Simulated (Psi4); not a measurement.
# NH2 (SMILES [NH2]): UTPSSh/def2-TZVPPD

What is the vertical doublet–quartet gap of NH2 at UTPSSh/def2-TZVPPD? 

The calculation is run with Psi4 1.11.

## Step 1: Starting point

NH2 has 3 atoms, charge 0, and is taken as a doublet. SMILES: `[NH2]`. The coordinates come from a PBE0-D4/def2-TZVP relaxation.

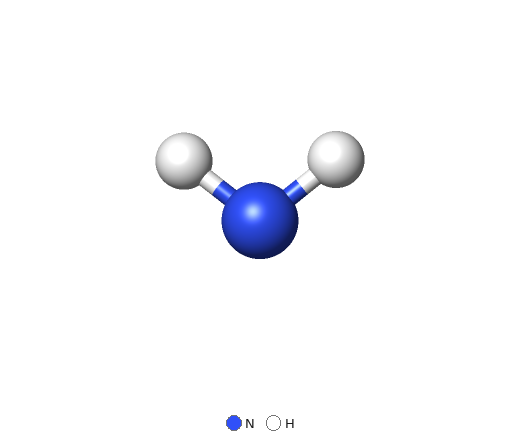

The structure, seen from a chosen angle (nitrogen blue, hydrogen white).

## Step 2: Energy and forces at UTPSSh/def2-TZVPPD

h2n.in

```
memory 2200 MB

molecule m {
  0 2
  N      0.337090    -0.200010     0.166180
  H      0.130750     0.805920     0.159430
  H     -0.467840    -0.605900    -0.325600
  symmetry c1
  no_reorient
  no_com
}

set basis def2-TZVPPD
set reference uks
set puream true
set e_convergence 1e-09
set d_convergence 1e-08
set scf_type pk
set dft_radial_points 99
set dft_spherical_points 590
set maxiter 100

e_tot, wfn = gradient('tpssh', return_wfn=True)
```

Started as:

```sh
$ psi4 -i h2n.in -o h2n.out -n 1
```

h2n.out:

```text
[...]
  Running in c1 symmetry.
[...]
  Nuclear repulsion =    7.543471872528530
[...]
  Multiplicity = 2
[...]
  Nalpha       = 5
  Nbeta        = 4
[...]
    Number of basis functions: 71
[...]
   @UKS iter   1:   -55.78811530632257   -3.37677e-01   7.37597e-03 DIIS/ADIIS
[...]
   @UKS iter  10:   -55.90671868152020   -8.73968e-13   1.87717e-09 DIIS
[...]
   @S^2 Observed:                7.539533824E-01
[...]
    Orbital Energies [Eh]
    ---------------------
    Alpha Occupied:
       1A    -14.283937     2A     -0.838537     3A     -0.456461
       4A     -0.314474     5A     -0.306162
    Alpha Virtual:
       6A      0.005542     7A      0.080596     8A      0.121234
       9A      0.126479    10A      0.155020    11A      0.173134
      12A      0.184301    13A      0.240998    14A      0.282667
      15A      0.289126    16A      0.301529    17A      0.353095
      18A      0.434890    19A      0.435190    20A      0.548409
      21A      0.555885    22A      0.571458    23A      0.612019
      24A      0.688398    25A      0.778241    26A      0.874447
[...]
  @UKS Final Energy:   -55.90671868152020
   => Energetics <=
    Nuclear Repulsion Energy =              7.5434718725285297
    One-Electron Energy =                 -90.2010888705865312
    Two-Electron Energy =                  33.6257678792047585
    DFT Exchange-Correlation Energy =      -6.8748695626669551
    Empirical Dispersion Energy =           0.0000000000000000
    VV10 Nonlocal Energy =                  0.0000000000000000
    Total Energy =                        -55.9067186815202035
[...]
 Multipole Moments:
 ------------------------------------------------------------------------------------
     Multipole            Electronic (a.u.)      Nuclear  (a.u.)        Total (a.u.)
 ------------------------------------------------------------------------------------
 L = 1.  Multiply by 2.5417464519 to convert [e a0] to [Debye]
 Dipole X            :         -4.3641741            3.8220467           -0.5421274
 Dipole Y            :          2.5894360           -2.2677658            0.3216702
 Dipole Z            :         -2.1514821            1.8842270           -0.2672551
 Magnitude           :                                                    0.6846891
[...]
  -Total Gradient:
     Atom            X                  Y                   Z
    ------   -----------------  -----------------  -----------------
       1       -0.002547971951     0.001508404491    -0.001256454411
       2        0.000603613064    -0.002331195866     0.000085476554
       3        0.001943529382     0.000823283887     0.001170568967
[...]
```

Run time: 58 s. Hardware: 1 thread of Intel Xeon at 2.50GHz (Skylake/Cascade Lake), shared host; peak memory 1.1 GiB.

## Step 3: The quartet: the energy at UTPSSh/def2-TZVPPD

job.dat

```
memory 2200 mb

molecule molecule1 {
  0 4
  N
  H 1 R2
  H 1 R3 2 A3

  R2 = 1.026897
  R3 = 1.026892
  A3 = 103.0934
  symmetry c1
}

set {
  reference            uks
  puream               true
  e_convergence        1e-09
  d_convergence        1e-08
  scf_type             pk
  dft_radial_points    99
  dft_spherical_points 590
  maxiter              100
}

e_tot, wfn = energy('tpssh/def2-TZVPPD', return_wfn=True)
oeprop(wfn, 'MULLIKEN_CHARGES', 'MAYER_INDICES', 'LOWDIN_CHARGES', title='TPSSH')
```

Started as:

```sh
$ psi4 job.dat job.out -n 1
```

job.out (excerpt; [...] marks lines left out):

```text
[...]
  Running in c1 symmetry.
[...]
  Nuclear repulsion =    7.543469834310265
[...]
  Multiplicity = 4
[...]
  Nalpha       = 6
  Nbeta        = 3
[...]
    Number of basis functions: 71
[...]
   @UKS iter   1:   -55.61279974430932   -1.62361e-01   3.38823e-03 ADIIS/DIIS
[...]
   @UKS iter  10:   -55.63679339475673   -1.37845e-12   2.37511e-09 DIIS
[...]
   @S^2 Observed:                3.753783713E+00
[...]
  @UKS Final Energy:   -55.63679339475673
   => Energetics <=
    Nuclear Repulsion Energy =              7.5434698343102653
    One-Electron Energy =                 -88.6136265010394482
    Two-Electron Energy =                  32.2013682891651527
    DFT Exchange-Correlation Energy =      -6.7680050171926940
    Empirical Dispersion Energy =           0.0000000000000000
    VV10 Nonlocal Energy =                  0.0000000000000000
    Total Energy =                        -55.6367933947567295
[...]
 Multipole Moments:
 ------------------------------------------------------------------------------------
     Multipole            Electronic (a.u.)      Nuclear  (a.u.)        Total (a.u.)
 ------------------------------------------------------------------------------------
 L = 1.  Multiply by 2.5417464519 to convert [e a0] to [Debye]
 Dipole X            :          1.3777366           -0.8198494            0.5578872
 Dipole Y            :          1.0940984           -0.6510514            0.4430470
 Dipole Z            :         -0.0000000            0.0000000           -0.0000000
 Magnitude           :                                                    0.7124105
[...]
  Mulliken Charges: (a.u.)
   Center  Symbol    Alpha    Beta     Spin     Total
       1     N     5.93983  2.34925  3.59057 -1.28908
       2     H     0.03009  0.32537 -0.29528  0.64454
       3     H     0.03008  0.32537 -0.29529  0.64454
   Total alpha =  6.00000, Total beta =  3.00000, Total charge = -0.00000
  Lowdin Charges: (a.u.)
   Center  Symbol    Alpha    Beta     Spin     Total
       1     N     4.34082  2.14576  2.19506  0.51342
       2     H     0.82959  0.42712  0.40247 -0.25671
       3     H     0.82959  0.42712  0.40247 -0.25671
[...]
```

Wall time 50 s (1 thread of Intel Xeon at 2.50GHz (Skylake/Cascade Lake), shared host); peak memory 1.1 GiB.

## Step 4: Outcome

At UTPSSh/def2-TZVPPD:

| quantity | value |
| --- | --- |
| doublet: total energy | -55.90672 Eh |
| doublet: dipole moment | 1.74 D |
| doublet: HOMO energy (highest over α and β) | -7.94 eV |
| doublet: LUMO energy (lowest over α and β) | -3.42 eV |
| doublet: ⟨S²⟩ | 0.754 |
| doublet: largest force on an atom | 0.165 eV/Å |
| quartet: total energy | -55.63679 Eh |
| quartet: dipole moment | 1.81 D |
| quartet: HOMO energy (highest over α and β) | -2.37 eV |
| quartet: ⟨S²⟩ | 3.754 |
| vertical energy of the quartet above the doublet | 7.345 eV |

**Reading.** At this shape the quartet lies 7.35 eV (169 kcal/mol) above the doublet. Mulliken charges (quartet) run from -1.29 on N1 to +0.64 on H2; in a basis this large or diffuse they mean little.
